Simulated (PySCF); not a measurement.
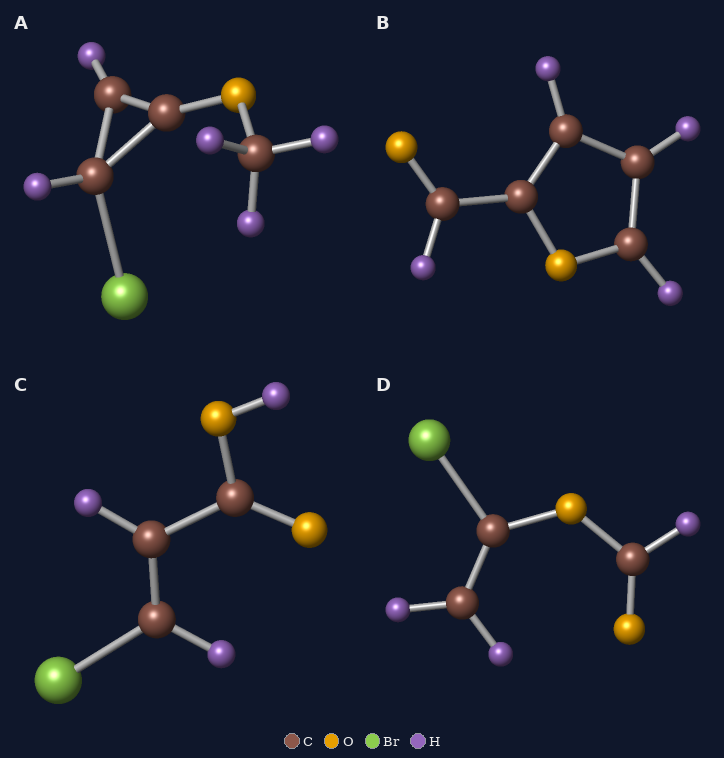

Figure drawn from computed geometries.

Question: Which panel belongs to which SMILES?
(1) C=C(Br)OC=O
(2) COC1=C[C@H]1Br
(3) O=Cc1ccco1
(4) O=C(O)/C=C/Br

Answer: A is (2), B is (3), C is (4), D is (1).

Run times: 4 timed runs behind this (inputs of 9 to 11 atoms) took 24 to 45 s of wall time each, on one thread (processor not recorded).
